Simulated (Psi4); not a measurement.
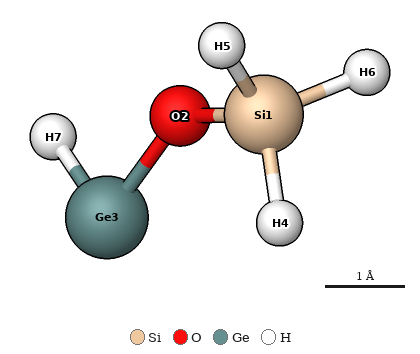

The input geometry (ball-and-stick view, seen at a tilt; atoms are numbered from 1 in the order of the input). Sticks mark near contacts. Bond lengths as drawn: Ge–H 1.60 Å, Ge–O 1.79 Å, H–Si 1.49 Å and O–Si 1.64 Å.

# Run report: GeSiH$_{4}$O, single-point calculation

System: GeSiH$_{4}$O, multiplicity 3, SMILES [SiH3][O][GeH].
Method: SVWN5/def2-SVP, UKS (Psi4 1.11).

The geometry is that of the parent species in another charge or spin state. The geometry comes from this level: PBE0-D4/def2-TZVP.

Input file (geh4osi.dat):
```
memory 2200 MB

molecule {
  0 3
  Si    -0.741700     0.650900    -0.296500
  O      0.533500    -0.139300     0.373700
  Ge     1.261400    -1.756200     0.134200
  H     -1.409200    -0.197600    -1.323800
  H     -0.260900     1.901300    -0.937500
  H     -1.722500     0.988100     0.766400
  H      2.400800    -1.515100     1.238000
  symmetry c1
}

set basis def2-SVP
set reference uks
set puream true
set e_convergence 1e-09
set d_convergence 1e-08
set scf_type pk
set dft_radial_points 99
set dft_spherical_points 590
set maxiter 100

e, wfn = energy('scf', dft_functional={"name": "SVWN5", "x_functionals": {"LDA_X": {}}, "c_functionals": {"LDA_C_VWN": {}}}, return_wfn=True)
oeprop(wfn, 'MAYER_INDICES', 'LOWDIN_CHARGES', 'QUADRUPOLE')
print_variables()
```

Hardware: 1 thread of Intel Xeon (Sapphire Rapids), 32 GiB of memory available, shared host.

Command:
```bash
psi4 -i geh4osi.dat -o geh4osi.out -n 1
```

Output:
```
Psi4 1.11 release

   => Loading Basis Set <=

    Name: DEF2-SVP
    Role: ORBITAL
    Keyword: BASIS

         ---------------------------------------------------------
                                   SCF
                              UKS Reference
                        1 Threads,   2098 MiB Core
         ---------------------------------------------------------

  ==> Geometry <==

    Molecular point group: c1
    Full point group: C1

    Geometry (in Angstrom), charge = 0, multiplicity = 3:

       Center              X                  Y                   Z               Mass
    ------------   -----------------  -----------------  -----------------  -----------------
         SI          -1.398069573576     1.574853282468    -0.356729597656    27.976926534650
         O           -0.122869573576     0.784653282468     0.313470402344    15.994914619570
         GE           0.605030426424    -0.832246717532     0.073970402344    73.921177761000
         H           -2.065569573576     0.726353282468    -1.384029597656     1.007825032230
         H           -0.917269573576     2.825253282468    -0.997729597656     1.007825032230
         H           -2.378869573576     1.912053282468     0.706170402344     1.007825032230
         H            1.744430426424    -0.591146717532     1.177770402344     1.007825032230

  Running in c1 symmetry.

  Rotational constants: A =      1.23135  B =      0.07065  C =      0.06843 [cm^-1]
  Rotational constants: A =  36914.80296  B =   2118.17728  C =   2051.36394 [MHz]
  Nuclear repulsion =  234.942274114207038

  Charge       = 0
  Multiplicity = 3
  Electrons    = 58
  Nalpha       = 30
  Nbeta        = 28

  ==> Algorithm <==

  SCF Algorithm Type is PK.
  DIIS enabled.
  MOM disabled.
  Fractional occupation disabled.
  Guess Type is SAD.
  Energy threshold   = 1.00e-09
  Density threshold  = 1.00e-08
  Integral threshold = 1.00e-12

  ==> Primary Basis <==

  Basis Set: DEF2-SVP
    Blend: DEF2-SVP
    Number of shells: 38
    Number of basis functions: 84
    Number of Cartesian functions: 89
    Spherical Harmonics?: true
    Max angular momentum: 2

  ==> DFT Potential <==

   => LibXC <=

    Version 7.1.2

   => Composite Functional: SVWN5 <=

    Slater exchange
    Vosko, Wilk & Nusair (VWN5)

    Deriv               =              1
    GGA                 =          FALSE
    Meta                =          FALSE

    Exchange Hybrid     =          FALSE
    MP2 Hybrid          =          FALSE

   => Exchange Functionals <=

    1.0000         XC_LDA_X

   => Correlation Functionals <=

    1.0000     XC_LDA_C_VWN

   => LibXC Density Thresholds  <==

    XC_LDA_C_VWN:  1.00E-15
    XC_LDA_X:  1.00E-15

   => Molecular Quadrature <=

    Radial Scheme          =       TREUTLER
    Pruning Scheme         =           NONE
    Nuclear Scheme         =       TREUTLER

    Blocking Scheme        =         OCTREE
    BS radius alpha        =              1
    Pruning alpha          =              1
    Radial Points          =             99
    Spherical Points       =            590
    Total Points           =         387313
    Total Blocks           =           2801
    Max Points             =            256
    Max Functions          =             82
    Weights Tolerance      =       1.00E-15

  ==> Integral Setup <==

  Using in-core PK algorithm.
   Calculation information:
      Number of atoms:                   7
      Number of AO shells:              38
      Number of primitives:             80
      Number of atomic orbitals:        89
      Number of basis functions:        84

      Integral cutoff                 1.00e-12
      Number of threads:                 1

  Performing in-core PK
  Using 12748470 doubles for integral storage.
  We computed 234424 shell quartets total.
  Whereas there are 274911 unique shell quartets.

  ==> DiskJK: Disk-Based J/K Matrices <==

    J tasked:                  Yes
    K tasked:                   No
    wK tasked:                  No
    Memory [MiB]:             1400
    Schwarz Cutoff:          1E-12

  Cached 100.0% of DFT collocation blocks in 0.169 [GiB].

  Minimum eigenvalue in the overlap matrix is 1.2443422911E-02.
  Reciprocal condition number of the overlap matrix is 2.8830847794E-03.
    Using symmetric orthogonalization.

  ==> Pre-Iterations <==

  SCF Guess: Superposition of Atomic Densities via on-the-fly atomic UHF (no occupation information).

   -------------------------
    Irrep   Nso     Nmo
   -------------------------
     A         84      84
   -------------------------
    Total      84      84
   -------------------------

  ==> Iterations <==

                        Total Energy        Delta E     RMS |[F,P]|

   @UKS iter SAD: -2435.40348517135317   -2.43540e+03   0.00000e+00
   @UKS iter   1: -2437.34568257565115   -1.94220e+00   2.90268e-02 ADIIS/DIIS
   @UKS iter   2: -2432.20945151944306    5.13623e+00   7.33712e-02 ADIIS/DIIS
   @UKS iter   3: -2438.60344497384767   -6.39399e+00   1.13685e-02 ADIIS/DIIS
   @UKS iter   4: -2438.67329163371051   -6.98467e-02   5.71419e-03 ADIIS/DIIS
   @UKS iter   5: -2438.77038796926854   -9.70963e-02   1.40745e-03 ADIIS/DIIS
   @UKS iter   6: -2438.77589543916838   -5.50747e-03   4.49271e-04 ADIIS/DIIS
   @UKS iter   7: -2438.77685253967593   -9.57101e-04   6.92316e-05 DIIS
   @UKS iter   8: -2438.77688055418093   -2.80145e-05   1.50749e-05 DIIS
   @UKS iter   9: -2438.77688162490631   -1.07073e-06   3.76955e-06 DIIS
   @UKS iter  10: -2438.77688170358169   -7.86754e-08   7.93575e-07 DIIS
   @UKS iter  11: -2438.77688170722013   -3.63843e-09   2.06199e-07 DIIS
   @UKS iter  12: -2438.77688170745705   -2.36923e-10   4.67970e-08 DIIS
   @UKS iter  13: -2438.77688170746796   -1.09139e-11   1.45348e-08 DIIS
   @UKS iter  14: -2438.77688170746660    1.36424e-12   3.41024e-09 DIIS
  Energy and wave function converged.

  ==> Post-Iterations <==

   Electrons on quadrature grid:
      Nalpha   =   29.9999998504 ; deviation = -1.496e-07
      Nbeta    =   27.9999998321 ; deviation = -1.679e-07
      Ntotal   =   57.9999996825 ; deviation = -3.175e-07

   @Spin Contamination Metric:   1.563673217E-03
   @S^2 Expected:                2.000000000E+00
   @S^2 Observed:                2.001563673E+00
   @S   Expected:                1.000000000E+00
   @S   Observed:                1.000000000E+00

    Orbital Energies [Eh]
    ---------------------

    Alpha Occupied:

       1A   -396.291002     2A    -65.123808     3A    -49.086239
       4A    -43.770629     5A    -43.770137     6A    -43.769894
       7A    -18.628651     8A     -5.960361     9A     -5.043419
      10A     -4.198046    11A     -4.196404    12A     -4.194166
      13A     -3.489659    14A     -3.486580    15A     -3.486158
      16A     -1.127577    17A     -1.121621    18A     -1.119456
      19A     -1.119212    20A     -1.118158    21A     -0.886101
      22A     -0.537182    23A     -0.456128    24A     -0.377571
      25A     -0.359891    26A     -0.354251    27A     -0.297696
      28A     -0.281209    29A     -0.251163    30A     -0.137329

    Alpha Virtual:

      31A     -0.049340    32A      0.008841    33A      0.022433
      34A      0.043241    35A      0.043592    36A      0.072900
      37A      0.121815    38A      0.211928    39A      0.242949
      40A      0.261717    41A      0.280631    42A      0.296314
      43A      0.309596    44A      0.318300    45A      0.334448
      46A      0.363811    47A      0.395989    48A      0.420269
      49A      0.433282    50A      0.474678    51A      0.491278
      52A      0.504409    53A      0.547726    54A      0.571427
      55A      0.709064    56A      0.833039    57A      0.835360
      58A      0.864136    59A      1.034650    60A      1.039146
      61A      1.226236    62A      1.263336    63A      1.310069
      64A      1.422466    65A      1.462068    66A      1.472300
      67A      1.557633    68A      1.617774    69A      1.650204
      70A      1.663298    71A      1.775791    72A      1.922149
      73A      2.098487    74A      2.104916    75A      2.221856
      76A      2.240832    77A      2.269003    78A      2.327940
      79A      2.383984    80A      2.557208    81A      2.579571
      82A      2.631790    83A      2.930281    84A      3.018764

    Beta Occupied:

       1A   -396.288954     2A    -65.123846     3A    -49.085371
       4A    -43.769357     5A    -43.769130     6A    -43.767950
       7A    -18.621624     8A     -5.957887     9A     -5.043448
      10A     -4.195563    11A     -4.194278    12A     -4.189886
      13A     -3.489724    14A     -3.486613    15A     -3.486170
      16A     -1.123458    17A     -1.117635    18A     -1.113295
      19A     -1.112260    20A     -1.111956    21A     -0.873378
      22A     -0.524243    23A     -0.442612    24A     -0.359173
      25A     -0.346400    26A     -0.342890    27A     -0.288416
      28A     -0.273647

    Beta Virtual:

      29A     -0.206770    30A     -0.089933    31A     -0.032445
      32A      0.026434    33A      0.040194    34A      0.045561
      35A      0.047186    36A      0.080947    37A      0.143610
      38A      0.220740    39A      0.261357    40A      0.267846
      41A      0.288771    42A      0.324714    43A      0.327434
      44A      0.355358    45A      0.361110    46A      0.387904
      47A      0.407439    48A      0.432611    49A      0.463029
      50A      0.479795    51A      0.511899    52A      0.514081
      53A      0.554067    54A      0.594279    55A      0.747504
      56A      0.833731    57A      0.838714    58A      0.867465
      59A      1.046375    60A      1.052543    61A      1.235693
      62A      1.274467    63A      1.310645    64A      1.447229
      65A      1.487073    66A      1.497679    67A      1.573894
      68A      1.620804    69A      1.651206    70A      1.666890
      71A      1.816482    72A      1.923075    73A      2.099844
      74A      2.105793    75A      2.247126    76A      2.269798
      77A      2.294336    78A      2.346059    79A      2.412126
      80A      2.574772    81A      2.597239    82A      2.641867
      83A      2.944666    84A      3.028114

    Final Occupation by Irrep:
              A
    DOCC [    28 ]
    SOCC [     2 ]
    NA   [    30 ]
    NB   [    28 ]

  @UKS Final Energy: -2438.77688170746660

   => Energetics <=

    Nuclear Repulsion Energy =            234.9422741142070379
    One-Electron Energy =               -3868.7897714542204994
    Two-Electron Energy =                1300.1196626415930950
    DFT Exchange-Correlation Energy =    -105.0490470090460775
    Empirical Dispersion Energy =           0.0000000000000000
    VV10 Nonlocal Energy =                  0.0000000000000000
    Total Energy =                      -2438.7768817074666003

  UHF NO Occupations:
  HONO-2 :   28  A 1.9995993
  HONO-1 :   29  A 1.0000000
  HONO-0 :   30  A 1.0000000
  LUNO+0 :   31  A 0.0004007
  LUNO+1 :   32  A 0.0001256
  LUNO+2 :   33  A 0.0000832
  LUNO+3 :   34  A 0.0000821

Computation Completed

Properties will be evaluated at   0.000000,   0.000000,   0.000000 [a0]

Properties computed using the SCF density matrix

 Multipole Moments:

 ------------------------------------------------------------------------------------
     Multipole            Electronic (a.u.)      Nuclear  (a.u.)        Total (a.u.)
 ------------------------------------------------------------------------------------

 L = 1.  Multiply by 2.5417464519 to convert [e a0] to [Debye]
 Dipole X            :          9.0625700           -9.0938067           -0.0312367
 Dipole Y            :        -12.5976696           12.4075456           -0.1901239
 Dipole Z            :          1.0380250           -1.1663705           -0.1283454
 Magnitude           :                                                    0.2315068

 ------------------------------------------------------------------------------------

	total time  =         12 seconds =       0.20 minutes

Properties will be evaluated at   0.000000,   0.000000,   0.000000 [a0]
OEProp: No title given, name of density matrix used for the following properties is 'SCF alpha density'

 Multipole Moments:

 ------------------------------------------------------------------------------------
     Multipole            Electronic (a.u.)      Nuclear  (a.u.)        Total (a.u.)
 ------------------------------------------------------------------------------------

 L = 1.  Multiply by 2.5417464519 to convert [e a0] to [Debye]
 Dipole X            :          9.0625700           -9.0938067           -0.0312367
 Dipole Y            :        -12.5976696           12.4075456           -0.1901239
 Dipole Z            :          1.0380250           -1.1663705           -0.1283454
 Magnitude           :                                                    0.2315068

 L = 2.  Multiply by 1.3450342976 to convert [e a0^2] to [Debye ang]
 Quadrupole XX       :       -217.1085543          189.2991189          -27.8094354
 Quadrupole XY       :        203.6956472         -204.9096322           -1.2139849
 Quadrupole XZ       :        -42.4152368           43.7631068            1.3478699
 Quadrupole YY       :       -293.5689640          265.4268241          -28.1421399
 Quadrupole YZ       :         39.4420732          -39.4157536            0.0263196
 Quadrupole ZZ       :        -55.8970144           26.9244272          -28.9725872
 Traceless XX        :        -28.2503767           28.7489955            0.4986188
 Traceless YY        :       -104.7107864          104.8767007            0.1659143
 Traceless ZZ        :        132.9611631         -133.6256962           -0.6645330

 ------------------------------------------------------------------------------------
  Lowdin Charges: (a.u.)
   Center  Symbol    Alpha    Beta     Spin     Total
       1    SI     6.81782  6.80425  0.01357  0.37793
       2     O     4.23191  3.99823  0.23368 -0.23014
       3    GE    16.73822 15.21149  1.52673  0.05029
       4     H     0.54365  0.53650  0.00715 -0.08016
       5     H     0.54018  0.53835  0.00183 -0.07854
       6     H     0.54019  0.53837  0.00182 -0.07856
       7     H     0.58802  0.37280  0.21522  0.03918

  Total alpha = 30.00000, Total beta = 28.00000, Total charge = -0.00000

  Mayer Bond Indices:

  Total Bond Index:
  Irrep: 1 Size: 7 x 7

                 1                   2                   3                   4                   5

    1     0.00000000000000     1.10236456908852     0.06029134490119     0.92328434966335     0.92241328813592
    2     1.10236456908852     0.00000000000000     1.05274240364607     0.01157602501555     0.00887850816171
    3     0.06029134490119     1.05274240364607     0.00000000000000     0.01212805215716     0.01036111844923
    4     0.92328434966335     0.01157602501555     0.01212805215716     0.00000000000000     0.00849277674864
    5     0.92241328813592     0.00887850816171     0.01036111844923     0.00849277674864     0.00000000000000
    6     0.92238660876221     0.00891636438400     0.01033224275445     0.00850596928135     0.01088330663784
    7     0.00717289337513     0.04437674125729     0.84454972570002     0.00409306525030     0.00183441625129

                 6                   7

    1     0.92238660876221     0.00717289337513
    2     0.00891636438400     0.04437674125729
    3     0.01033224275445     0.84454972570002
    4     0.00850596928135     0.00409306525030
    5     0.01088330663784     0.00183441625129
    6     0.00000000000000     0.00181744024798
    7     0.00181744024798     0.00000000000000

  Alpha Contribution:
  Irrep: 1 Size: 7 x 7

                 1                   2                   3                   4                   5

    1     0.00000000000000     0.56084855084358     0.02144547996516     0.46086439891265     0.46147405830450
    2     0.56084855084358     0.00000000000000     0.37918301762941     0.01021599809358     0.00606302317911
    3     0.02144547996516     0.37918301762941     0.00000000000000     0.00339346912597     0.00305589824513
    4     0.46086439891265     0.01021599809358     0.00339346912597     0.00000000000000     0.00460015295549
    5     0.46147405830450     0.00606302317911     0.00305589824513     0.00460015295549     0.00000000000000
    6     0.46144914839535     0.00607874339777     0.00305250435304     0.00460500905023     0.00558392567079
    7     0.00232973370562     0.00230837852447     0.45201064547494     0.00027727926372     0.00014327515950

                 6                   7

    1     0.46144914839535     0.00232973370562
    2     0.00607874339777     0.00230837852447
    3     0.00305250435304     0.45201064547494
    4     0.00460500905023     0.00027727926372
    5     0.00558392567079     0.00014327515950
    6     0.00000000000000     0.00014403892296
    7     0.00014403892296     0.00000000000000

  Beta Contribution:
  Irrep: 1 Size: 7 x 7

                 1                   2                   3                   4                   5

    1     0.00000000000000     0.54151601824494     0.03884586493603     0.46241995075070     0.46093922983142
    2     0.54151601824494     0.00000000000000     0.67355938601666     0.00136002692197     0.00281548498260
    3     0.03884586493603     0.67355938601666     0.00000000000000     0.00873458303118     0.00730522020410
    4     0.46241995075070     0.00136002692197     0.00873458303118     0.00000000000000     0.00389262379315
    5     0.46093922983142     0.00281548498260     0.00730522020410     0.00389262379315     0.00000000000000
    6     0.46093746036686     0.00283762098623     0.00727973840141     0.00390096023112     0.00529938096706
    7     0.00484315966951     0.04206836273281     0.39253908022508     0.00381578598658     0.00169114109179

                 6                   7

    1     0.46093746036686     0.00484315966951
    2     0.00283762098623     0.04206836273281
    3     0.00727973840141     0.39253908022508
    4     0.00390096023112     0.00381578598658
    5     0.00529938096706     0.00169114109179
    6     0.00000000000000     0.00167340132501
    7     0.00167340132501     0.00000000000000

  Atomic Valences:

 #  #
 Irrep: 1
      1:    3.937913053926316
      2:    2.228854611553138
      3:    1.990404887608127
      4:    0.968080238116357
      5:    0.962863414384633
      6:    0.962841932067826
      7:    0.903844282082011

  Variable Map:
  ----------------------------------------------------------------------------
  "CURRENT ENERGY"              =>   -2438.776881707467
  "CURRENT REFERENCE ENERGY"    =>   -2438.776881707467
  "DD SOLVATION ENERGY"         =>       0.000000000000
  "DFT FUNCTIONAL TOTAL ENERGY" =>   -2438.776881707467
  "DFT TOTAL ENERGY"            =>   -2438.776881707467
  "DFT VV10 ENERGY"             =>       0.000000000000
  "DFT XC ENERGY"               =>    -105.049047009046
  "GRID ELECTRONS ALPHA"        =>      29.999999850392
  "GRID ELECTRONS BETA"         =>      27.999999832063
  "GRID ELECTRONS TOTAL"        =>      57.999999682455
  "NUCLEAR REPULSION ENERGY"    =>     234.942274114207
  "ONE-ELECTRON ENERGY"         =>   -3868.789771454220
  "PCM POLARIZATION ENERGY"     =>       0.000000000000
  "PE ENERGY"                   =>       0.000000000000
  "SCF ITERATION ENERGY"        =>   -2438.776881707467
  "SCF ITERATIONS"              =>      14.000000000000
  "SCF TOTAL ENERGY"            =>   -2438.776881707467
  "TWO-ELECTRON ENERGY"         =>    1300.119662641593
  "XC GRID RADIAL POINTS"       =>      99.000000000000
  "XC GRID SPHERICAL POINTS"    =>     590.000000000000
  "XC GRID TOTAL POINTS"        =>  387313.000000000000

  Array Variable Map:
  ----------------------------------------------------------------------------
  "CURRENT DIPOLE"              =>      -0.031236700961 ... -0.128345423122 1 by 3
  "DIPOLE"                      =>      -0.031236700961 ... -0.128345423122 1 by 3
  "QUADRUPOLE"                  =>     -27.809435388903 ... -28.972587195136 1 by 6
  "SCF DIPOLE"                  =>      -0.031236700961 ... -0.128345423122 1 by 3
  "SCF TOTAL ENERGIES"          =>   -2435.403485171353 ... -2438.776881707467 1 by 15

    Psi4 run time: 0:00:12.04
```

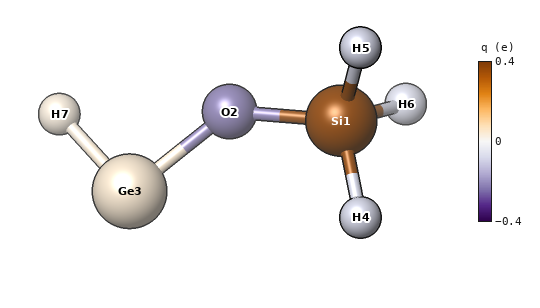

Löwdin charges, as the colour of each atom (ball-and-stick view, seen at a tilt; atoms are numbered from 1 in the order of the input). By element: Si +0.38, O −0.23, Ge +0.05 and H −0.08 to +0.04 e.

Key numbers:

```csv
quantity,value
outcome,converged
total energy,−2438.776882 hartree
basis functions,84
⟨S²⟩,2.002
dipole moment,0.59 D
wall time,13 s
peak memory,0.52 GiB
```
